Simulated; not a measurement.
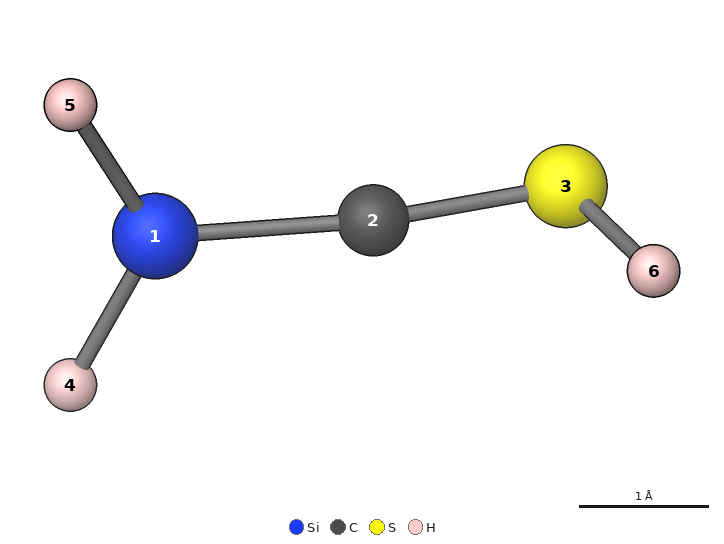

Atoms carry their numbers in the input. The species has charge +1 and is a spin singlet. The geometry was computed by an optimisation with PBE0-D4/def2-TZVP. No frequency run is at hand to confirm it as a minimum.

List the bonds and their lengths.

| bond | length (Å) |
| --- | --- |
| Si1–C2 | 1.709 |
| Si1–H4 | 1.469 |
| Si1–H5 | 1.469 |
| C2–S3 | 1.571 |
| S3–H6 | 1.370 |

The PBE0-D4/def2-TZVP run behind this (6 atoms in its input) took 19 s of wall time on 2 threads of Intel Xeon Platinum 8259CL. The host was shared, so the time is rough. The program was a development build.
